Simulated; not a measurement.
## LaBi: geometry relaxation (part 1 of 3)

System: LaBi (P6₃mc, 4 atoms in the cell).
Method: DFT PBE, scalar-relativistic, plane waves, PAW, no spin polarisation.

The structure was built on a prototype by a generator; it need not be a known phase. Figures and captions count atoms from 1; the log counts them from 0 in places.

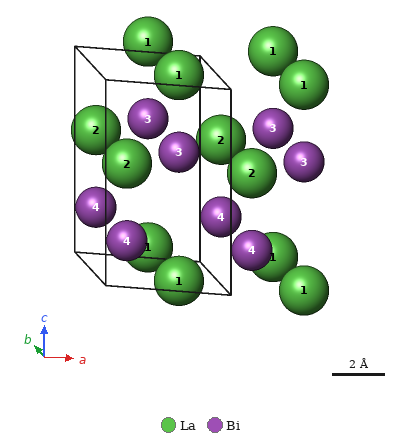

The starting structure (spheres-only view of the cell of the calculation, repeated 2 × 2 × 1, seen slightly off an axis; atoms are numbered from 1 in the order of the input). An atom can appear more than once, as a periodic image.

Summary:

| quantity | value |
| --- | --- |
| outcome | converged |
| space group (tolerance 0.01 Å) | P6₃mc (186) → P6₃/mmc (194) |
| electrons treated | 52 |
| free energy | −37296.5681 eV |
| Fermi energy | 7.439 eV |
| gap on the k-point mesh | none (metallic) |
| pressure | 0.01 GPa |
| final volume | 182.59 Å³ |
| largest force (length of the vector) at the end | under 0.001 eV/Å |
| final cell | a = 5.656 Å, b = 5.656 Å, c = 6.590 Å, α = 90.00°, β = 90.00°, γ = 120.00° |
| hardware | 2 threads of Arm Neoverse V2, 24 GiB of memory available, shared host |
| wall time | 2 min (CPU time 4 min) |
| peak memory | 0.5 GiB |

Notes:

Spin–orbit coupling is left out, which matters for Bi.

Input:
```yaml
crystal:
  lattice:
    - [5.0330041084, 0.0, 0.0]
    - [-2.5165020542, 4.3587094152, 0.0]
    - [0.0, 0.0, 8.2428986898]
  atoms:
    - { symbol: La, position: [0.6666666667, 0.3333333333, 0.0] }
    - { symbol: La, position: [0.3333333333, 0.6666666667, 0.5] }
    - { symbol: Bi, position: [0.6666666667, 0.3333333333, 0.6252] }
    - { symbol: Bi, position: [0.3333333333, 0.6666666667, 0.1252] }
basis:
  ecutwfc: 420
  ecutrho_ratio: 4
kpoints:
  mp_grid: { grid: [8, 8, 4] }
hamiltonian:
  xc: pbe
scf:
  occupations: { method: gaussian, width: 0.05 }
output:
  forces: true
  stress: true
  eigenvalues: true
relax:
  f_tol: 0.01
  max_steps: 60
  cell: { stress_tol: 0.04 }
```

Launched with:
```bash
dft run input.yaml --threads 2 --pin off --max-ram 2662MiB --backend cpu --events-out ev --progress --plain --runs-dir out
```

The program's output:
```
Engine: dft, aarch64-unknown-linux-gnu
Pseudopotentials: kind: paw
Pseudopotential: La, paw, valence charge 11, recommended cutoff 420 eV (normal), La.paw
Pseudopotential: Bi, paw, valence charge 15, recommended cutoff 420 eV (normal), Bi.paw
Functional definition: PBE
  parameter kappa = 0.804
  parameter beta = 0.06672455060314922
  exchange = pbe_x(kappa = kappa, mu = beta*pi^2/3)
  correlation = pbe_c(beta = beta)
Crystal: 4 atoms, lattice volume = 180.828 Å³
Basis set: ecut = 420 eV, 3525 PW (Γ), exchange–correlation on 72×72×120 points (8 copies of the dense FFT grid, shifted against one another)
Bands: 32, of which v1, the nominal top of the filled ones, is band 26 counted from 1 (25 counted from 0)
Symmetry: 12 space group operations
Space group: P63mc (ITA 186), of the structure as read, at distance tolerance 5.7e-5 Å
k-points: 30 of 256 (time reversal used)
Non-local potential: La, projectors of the file, l = 0: 3, l = 1: 2, l = 2: 2, l = 3: 3
Non-local potential: Bi, projectors of the file, l = 0: 2, l = 1: 2, l = 2: 2, l = 3: 2
PAW form: soft (Blöchl's): semilocal exchange-correlation on the pseudo side does not see the compensation charge
PAW one-centre angular grid: La, 590 points (default); XC on 64 Gauss nodes
PAW one-centre angular grid: Bi, 590 points (default); XC on 64 Gauss nodes
Initial density: superposition of atomic densities (neutral atoms: chi_scale 0, normalization atom), corrected by the library's trained network
Initial wavefunctions: pseudopotential atomic-orbital guess
Functional: x = pbe(κ = 0.804, μ = 0.2195149727645171), c = pbe(β = 0.06672455060314922)
SCF iter   1: F=—  HF=-37295.298171 eV  |F-HF|=—  |Δ(HF+E_count)|=         —  Δρ=2.26e-3  dr2=1.86e-2  ethr=1.77e-3  ⟨swp⟩=7.2  Hψ=4526  notcnv=0
preconditioner: auto → Resta (q_TF=auto, 2.217 Å⁻¹)  ε∞=6.0  [insulator: Δε(μ)=1.269 eV  Ē_g=4.954 eV  σ=0.050 eV  W_gap=1.00  n_scr=34 (ndim 8)  ℏωp=11.0 eV  f_vac=0.054  D(μ)=0.00/eV (n_scr^D=0)  ε∞_Penn≈6.0]
SCF iter   2: F=—  HF=-37295.297332 eV  |F-HF|=—  |Δ(HF+E_count)|=   8.39e-4  Δρ=1.29e-3  dr2=6.55e-3  ethr=3.58e-5  ⟨swp⟩=3.5  Hψ=2208  notcnv=0  defer=49
SCF iter   3: F=—  HF=-37295.296969 eV  |F-HF|=—  |Δ(HF+E_count)|=   3.62e-4  Δρ=3.06e-4  dr2=2.91e-4  ethr=1.26e-5  ⟨swp⟩=3.2  Hψ=1490  notcnv=0  defer=49
SCF iter   4: F=—  HF=-37295.297098 eV  |F-HF|=—  |Δ(HF+E_count)|=   1.28e-4  Δρ=1.11e-4  dr2=4.24e-5  ethr=5.59e-7  ⟨swp⟩=2.6  Hψ=1819  notcnv=0  defer=49
SCF iter   5: F=—  HF=-37295.297096 eV  |F-HF|=—  |Δ(HF+E_count)|=   2.12e-6  Δρ=3.95e-5  dr2=6.16e-6  ethr=8.15e-8  ⟨swp⟩=2.4  Hψ=1587  notcnv=0  defer=49
SCF iter   6: F=—  HF=-37295.297101 eV  |F-HF|=—  |Δ(HF+E_count)|=   5.75e-6  Δρ=1.23e-5  dr2=3.16e-7  ethr=1.18e-8  ⟨swp⟩=2.1  Hψ=1378  notcnv=0  defer=49
SCF iter   7: F=-37295.297102 eV  HF=-37295.297102 eV  |F-HF|=4.32e-8  |Δ(HF+E_count)|=   4.51e-7  Δρ=3.62e-6  dr2=3.30e-8  ethr=1.92e-10  ⟨swp⟩=16.5  Hψ=5613  notcnv=0
SCF 1 converged in 7 iterations: F = -37295.297102 eV  dr2 = 3.30e-8
  greatest PAW one-centre occupation: 0.985 electrons in one spin orbital (limit 2), on the Bi atom at site 2 (counted from 0), in its partial waves of l = 2
relax step   1: F+E_penalty+E_count = -37295.29710177 eV  Δ(F+E_penalty+E_count) = +0.000e0 eV  max|allowed force component| = 8.954e-2 eV/Å  Δτ_max = 0.0000 Å  P = +4.048 GPa  Ω = 180.828 Å³  (7 SCF iters, dr2 threshold 1.00e-7 eV, accepted)
Crystal: 4 atoms, lattice volume = 204.139 Å³
Basis set: ecut = 420 eV, 4007 PW (Γ), exchange–correlation on 72×72×120 points (8 copies of the dense FFT grid, shifted against one another)
Initial density: handed on by an earlier stage of this run
Initial wavefunctions: those handed on with the density
iter 1 solved again at ethr=1.62e-4 eV; its pass at ethr=3.10e-3 eV (dr2=8.41e-2 eV) is discarded
SCF iter   1: F=—  HF=-37295.576557 eV  |F-HF|=—  |Δ(HF+E_count)|=         —  Δρ=4.30e-3  dr2=8.58e-2  ethr=1.62e-4  ⟨swp⟩=1.0  Hψ=8304  notcnv=0
preconditioner: auto → Resta (q_TF=auto, 2.172 Å⁻¹)  ε∞=5.7  [insulator: Δε(μ)=1.490 eV  Ē_g=4.774 eV  σ=0.050 eV  W_gap=1.00  n_scr=34 (ndim 8)  ℏωp=10.4 eV  f_vac=0.101  D(μ)=0.00/eV (n_scr^D=0)  ε∞_Penn≈5.7]
SCF iter   2: F=—  HF=-37295.559101 eV  |F-HF|=—  |Δ(HF+E_count)|=   1.75e-2  Δρ=2.29e-3  dr2=1.78e-2  ethr=1.62e-4  ⟨swp⟩=5.4  Hψ=1776  notcnv=0
SCF iter   3: F=—  HF=-37295.559381 eV  |F-HF|=—  |Δ(HF+E_count)|=   2.79e-4  Δρ=7.74e-4  dr2=3.26e-3  ethr=3.43e-5  ⟨swp⟩=2.9  Hψ=1791  notcnv=0
SCF iter   4: F=—  HF=-37295.561284 eV  |F-HF|=—  |Δ(HF+E_count)|=   1.90e-3  Δρ=2.76e-4  dr2=5.62e-4  ethr=6.27e-6  ⟨swp⟩=2.0  Hψ=1530  notcnv=0
SCF iter   5: F=—  HF=-37295.561968 eV  |F-HF|=—  |Δ(HF+E_count)|=   6.84e-4  Δρ=7.84e-5  dr2=2.68e-5  ethr=1.08e-6  ⟨swp⟩=2.0  Hψ=1351  notcnv=0
SCF iter   6: F=—  HF=-37295.561990 eV  |F-HF|=—  |Δ(HF+E_count)|=   2.16e-5  Δρ=2.90e-5  dr2=3.72e-6  ethr=5.15e-8  ⟨swp⟩=2.2  Hψ=1727  notcnv=0
SCF iter   7: F=—  HF=-37295.561999 eV  |F-HF|=—  |Δ(HF+E_count)|=   8.87e-6  Δρ=1.07e-5  dr2=4.78e-7  ethr=7.16e-9  ⟨swp⟩=3.1  Hψ=1854  notcnv=0
SCF iter   8: F=-37295.561999 eV  HF=-37295.561999 eV  |F-HF|=2.31e-8  |Δ(HF+E_count)|=   5.88e-7  Δρ=3.21e-6  dr2=3.55e-8  ethr=7.69e-10  ⟨swp⟩=16.8  Hψ=6526  notcnv=0
the search or the solves at the SCF's close seem to have found levels that the self-consistency loop had missed (the run counts 1). By its estimate they hold under 1e-12 electrons; where the run keeps them, the occupations were computed again with them
SCF 2 converged in 8 iterations: F = -37295.561999 eV  dr2 = 3.55e-8
  greatest PAW one-centre occupation: 0.985 electrons in one spin orbital (limit 2), on the Bi atom at site 3 (counted from 0), in its partial waves of l = 2
relax step   2: F+E_penalty+E_count = -37295.56199944 eV  Δ(F+E_penalty+E_count) = -2.649e-1 eV  max|allowed force component| = 5.956e-2 eV/Å  Δτ_max = 0.0282 Å  P = -0.391 GPa  Ω = 204.139 Å³  energy of the carried Pulay correction = -1.553e-3 eV  (8 SCF iters, dr2 threshold 4.00e-7 eV, accepted)
Crystal: 4 atoms, lattice volume = 202.515 Å³
Basis set: ecut = 420 eV, 3945 PW (Γ), exchange–correlation on 72×72×120 points (8 copies of the dense FFT grid, shifted against one another)
iter 1 solved again at ethr=2.16e-5 eV; its pass at ethr=3.10e-3 eV (dr2=1.12e-2 eV) is discarded
SCF iter   1: F=—  HF=-37295.623337 eV  |F-HF|=—  |Δ(HF+E_count)|=         —  Δρ=2.49e-3  dr2=1.12e-2  ethr=2.16e-5  ⟨swp⟩=3.3  Hψ=8214  notcnv=0
preconditioner: auto → Resta (q_TF=auto, 2.175 Å⁻¹)  ε∞=6.0  [insulator: Δε(μ)=1.440 eV  Ē_g=4.650 eV  σ=0.050 eV  W_gap=1.00  n_scr=34 (ndim 8)  ℏωp=10.4 eV  f_vac=0.079  D(μ)=0.00/eV (n_scr^D=0)  ε∞_Penn≈6.0]
SCF iter   2: F=—  HF=-37295.621808 eV  |F-HF|=—  |Δ(HF+E_count)|=   1.53e-3  Δρ=1.27e-3  dr2=2.45e-3  ethr=2.15e-5  ⟨swp⟩=2.2  Hψ=1649  notcnv=0
SCF iter   3: F=—  HF=-37295.622243 eV  |F-HF|=—  |Δ(HF+E_count)|=   4.35e-4  Δρ=2.63e-4  dr2=1.73e-4  ethr=4.71e-6  ⟨swp⟩=2.0  Hψ=1671  notcnv=0
SCF iter   4: F=—  HF=-37295.622315 eV  |F-HF|=—  |Δ(HF+E_count)|=   7.19e-5  Δρ=6.29e-5  dr2=2.13e-5  ethr=3.33e-7  ⟨swp⟩=2.5  Hψ=1484  notcnv=0
SCF iter   5: F=—  HF=-37295.622335 eV  |F-HF|=—  |Δ(HF+E_count)|=   2.00e-5  Δρ=1.85e-5  dr2=1.55e-6  ethr=4.09e-8  ⟨swp⟩=2.0  Hψ=1405  notcnv=0
SCF iter   6: F=-37295.622337 eV  HF=-37295.622337 eV  |F-HF|=2.12e-7  |Δ(HF+E_count)|=   1.62e-6  Δρ=6.91e-6  dr2=1.75e-7  ethr=7.69e-10  ⟨swp⟩=17.4  Hψ=7490  notcnv=0
SCF 3 converged in 6 iterations: F = -37295.622337 eV  dr2 = 1.75e-7
relax step   3: F+E_penalty+E_count = -37295.62233699 eV  Δ(F+E_penalty+E_count) = -6.034e-2 eV  max|allowed force component| = 9.861e-2 eV/Å  Δτ_max = 0.0440 Å  P = -0.354 GPa  Ω = 202.515 Å³  energy of the carried Pulay correction = -1.451e-3 eV  (6 SCF iters, dr2 threshold 4.00e-7 eV, accepted)
Crystal: 4 atoms, lattice volume = 198.115 Å³
Basis set: ecut = 420 eV, 3849 PW (Γ), exchange–correlation on 72×72×120 points (8 copies of the dense FFT grid, shifted against one another)
iter 1 solved again at ethr=6.11e-5 eV; its pass at ethr=3.10e-3 eV (dr2=3.18e-2 eV) is discarded
SCF iter   1: F=—  HF=-37295.763759 eV  |F-HF|=—  |Δ(HF+E_count)|=         —  Δρ=4.05e-3  dr2=3.21e-2  ethr=6.11e-5  ⟨swp⟩=2.9  Hψ=9444  notcnv=0
preconditioner: auto → Resta (q_TF=auto, 2.183 Å⁻¹)  ε∞=6.1  [insulator: Δε(μ)=1.529 eV  Ē_g=4.679 eV  σ=0.050 eV  W_gap=1.00  n_scr=34 (ndim 8)  ℏωp=10.6 eV  f_vac=0.082  D(μ)=0.00/eV (n_scr^D=0)  ε∞_Penn≈6.1]
SCF iter   2: F=—  HF=-37295.758285 eV  |F-HF|=—  |Δ(HF+E_count)|=   5.47e-3  Δρ=2.05e-3  dr2=7.02e-3  ethr=6.11e-5  ⟨swp⟩=3.3  Hψ=1766  notcnv=0
SCF iter   3: F=—  HF=-37295.758536 eV  |F-HF|=—  |Δ(HF+E_count)|=   2.52e-4  Δρ=4.39e-4  dr2=5.08e-4  ethr=1.35e-5  ⟨swp⟩=3.4  Hψ=1940  notcnv=0
SCF iter   4: F=—  HF=-37295.758824 eV  |F-HF|=—  |Δ(HF+E_count)|=   2.88e-4  Δρ=1.16e-4  dr2=7.03e-5  ethr=9.77e-7  ⟨swp⟩=2.0  Hψ=1325  notcnv=0
SCF iter   5: F=—  HF=-37295.758727 eV  |F-HF|=—  |Δ(HF+E_count)|=   9.73e-5  Δρ=4.40e-5  dr2=9.57e-6  ethr=1.35e-7  ⟨swp⟩=2.2  Hψ=1630  notcnv=0
SCF iter   6: F=—  HF=-37295.758733 eV  |F-HF|=—  |Δ(HF+E_count)|=   6.41e-6  Δρ=1.25e-5  dr2=5.40e-7  ethr=1.84e-8  ⟨swp⟩=2.2  Hψ=1291  notcnv=0
SCF iter   7: F=-37295.758734 eV  HF=-37295.758734 eV  |F-HF|=7.90e-8  |Δ(HF+E_count)|=   9.27e-7  Δρ=3.67e-6  dr2=4.29e-8  ethr=7.69e-10  ⟨swp⟩=16.8  Hψ=7261  notcnv=0
SCF 4 converged in 7 iterations: F = -37295.758734 eV  dr2 = 4.29e-8
relax step   4: F+E_penalty+E_count = -37295.75873431 eV  Δ(F+E_penalty+E_count) = -1.364e-1 eV  max|allowed force component| = 2.401e-1 eV/Å  Δτ_max = 0.0717 Å  P = -0.262 GPa  Ω = 198.115 Å³  energy of the carried Pulay correction = -1.170e-3 eV  (7 SCF iters, dr2 threshold 4.00e-7 eV, accepted)
Crystal: 4 atoms, lattice volume = 192.924 Å³
Basis set: ecut = 420 eV, 3751 PW (Γ), exchange–correlation on 72×72×120 points (8 copies of the dense FFT grid, shifted against one another)
iter 1 solved again at ethr=7.95e-5 eV; its pass at ethr=3.10e-3 eV (dr2=4.13e-2 eV) is discarded
SCF iter   1: F=—  HF=-37295.980759 eV  |F-HF|=—  |Δ(HF+E_count)|=         —  Δρ=4.54e-3  dr2=4.16e-2  ethr=7.95e-5  ⟨swp⟩=2.3  Hψ=9481  notcnv=0
preconditioner: auto → Resta (q_TF=auto, 2.193 Å⁻¹)  ε∞=6.1  [insulator: Δε(μ)=1.414 eV  Ē_g=4.719 eV  σ=0.050 eV  W_gap=1.00  n_scr=34 (ndim 8)  ℏωp=10.7 eV  f_vac=0.086  D(μ)=0.00/eV (n_scr^D=0)  ε∞_Penn≈6.1]
SCF iter   2: F=—  HF=-37295.972918 eV  |F-HF|=—  |Δ(HF+E_count)|=   7.84e-3  Δρ=2.33e-3  dr2=1.02e-2  ethr=7.95e-5  ⟨swp⟩=2.7  Hψ=1723  notcnv=0  defer=1
SCF iter   3: F=—  HF=-37295.972067 eV  |F-HF|=—  |Δ(HF+E_count)|=   8.50e-4  Δρ=4.69e-4  dr2=7.20e-4  ethr=1.95e-5  ⟨swp⟩=4.9  Hψ=2139  notcnv=0
SCF iter   4: F=—  HF=-37295.972217 eV  |F-HF|=—  |Δ(HF+E_count)|=   1.50e-4  Δρ=1.33e-4  dr2=8.83e-5  ethr=1.38e-6  ⟨swp⟩=2.2  Hψ=1555  notcnv=0
SCF iter   5: F=—  HF=-37295.972124 eV  |F-HF|=—  |Δ(HF+E_count)|=   9.27e-5  Δρ=4.78e-5  dr2=1.17e-5  ethr=1.70e-7  ⟨swp⟩=2.0  Hψ=1385  notcnv=0
SCF iter   6: F=—  HF=-37295.972131 eV  |F-HF|=—  |Δ(HF+E_count)|=   7.00e-6  Δρ=1.46e-5  dr2=9.46e-7  ethr=2.25e-8  ⟨swp⟩=2.0  Hψ=1301  notcnv=0
SCF iter   7: F=-37295.972133 eV  HF=-37295.972133 eV  |F-HF|=1.56e-7  |Δ(HF+E_count)|=   1.31e-6  Δρ=4.58e-6  dr2=9.42e-8  ethr=7.69e-10  ⟨swp⟩=17.3  Hψ=7671  notcnv=0
SCF 5 converged in 7 iterations: F = -37295.972133 eV  dr2 = 9.42e-8
  greatest PAW one-centre occupation: 0.986 electrons in one spin orbital (limit 2), on the Bi atom at site 3 (counted from 0), in its partial waves of l = 2
relax step   5: F+E_penalty+E_count = -37295.97213273 eV  Δ(F+E_penalty+E_count) = -2.134e-1 eV  max|allowed force component| = 3.942e-1 eV/Å  Δτ_max = 0.0844 Å  P = -0.300 GPa  Ω = 192.924 Å³  energy of the carried Pulay correction = -8.299e-4 eV  (7 SCF iters, dr2 threshold 4.00e-7 eV, accepted)
Crystal: 4 atoms, lattice volume = 187.083 Å³
Basis set: ecut = 420 eV, 3623 PW (Γ), exchange–correlation on 72×72×120 points (8 copies of the dense FFT grid, shifted against one another)
iter 1 solved again at ethr=1.08e-4 eV; its pass at ethr=3.10e-3 eV (dr2=5.60e-2 eV) is discarded
SCF iter   1: F=—  HF=-37296.286159 eV  |F-HF|=—  |Δ(HF+E_count)|=         —  Δρ=5.25e-3  dr2=5.67e-2  ethr=1.08e-4  ⟨swp⟩=2.1  Hψ=9526  notcnv=0
preconditioner: auto → Resta (q_TF=auto, 2.204 Å⁻¹)  ε∞=6.2  [insulator: Δε(μ)=0.792 eV  Ē_g=4.769 eV  σ=0.050 eV  W_gap=1.00  n_scr=22 (ndim 8)  ℏωp=10.9 eV  f_vac=0.092  D(μ)=0.00/eV (n_scr^D=0)  ε∞_Penn≈6.2]
SCF iter   2: F=—  HF=-37296.275313 eV  |F-HF|=—  |Δ(HF+E_count)|=   1.08e-2  Δρ=2.79e-3  dr2=1.65e-2  ethr=1.08e-4  ⟨swp⟩=2.5  Hψ=1687  notcnv=0  defer=2
SCF iter   3: F=—  HF=-37296.272409 eV  |F-HF|=—  |Δ(HF+E_count)|=   2.90e-3  Δρ=4.98e-4  dr2=9.37e-4  ethr=3.17e-5  ⟨swp⟩=5.9  Hψ=2185  notcnv=0  defer=10
SCF iter   4: F=—  HF=-37296.272425 eV  |F-HF|=—  |Δ(HF+E_count)|=   1.58e-5  Δρ=1.53e-4  dr2=1.12e-4  ethr=1.80e-6  ⟨swp⟩=2.4  Hψ=1810  notcnv=0  defer=4
SCF iter   5: F=—  HF=-37296.272329 eV  |F-HF|=—  |Δ(HF+E_count)|=   9.65e-5  Δρ=5.49e-5  dr2=1.66e-5  ethr=2.15e-7  ⟨swp⟩=2.9  Hψ=1732  notcnv=0  defer=4
SCF iter   6: F=—  HF=-37296.272337 eV  |F-HF|=—  |Δ(HF+E_count)|=   8.09e-6  Δρ=1.88e-5  dr2=1.79e-6  ethr=3.19e-8  ⟨swp⟩=2.1  Hψ=1275  notcnv=0  defer=4
SCF iter   7: F=-37296.272340 eV  HF=-37296.272339 eV  |F-HF|=2.75e-7  |Δ(HF+E_count)|=   2.54e-6  Δρ=6.33e-6  dr2=1.46e-7  ethr=7.69e-10  ⟨swp⟩=18.9  Hψ=7913  notcnv=0
SCF 6 converged in 7 iterations: F = -37296.272340 eV  dr2 = 1.46e-7
```
